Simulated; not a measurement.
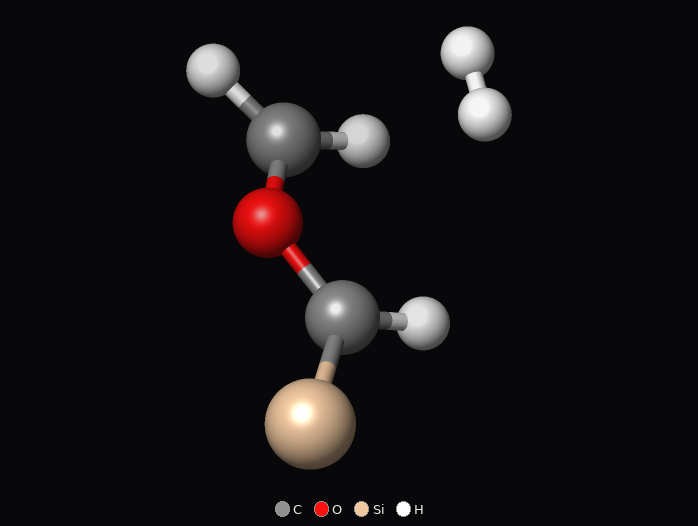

The picture shows a molecular structure as a ball-and-stick model.

The species has charge +1 and is a spin singlet. The geometry was computed by an optimisation with PBE-D4/def2-SVP. No frequency run is at hand to confirm it as a minimum.

What does the picture show?

Formula C2H5OSi(+). Judged by distances it falls into 2 fragments: C2H3OSi, H2. The point group is C1. Coordination: 2 C trigonal planar; 1 O bent.

The calculation behind this (9 atoms in its input) took 32 s (wall time) on 2 threads of Arm Neoverse V2. The host was shared with other jobs. The program was a development build.
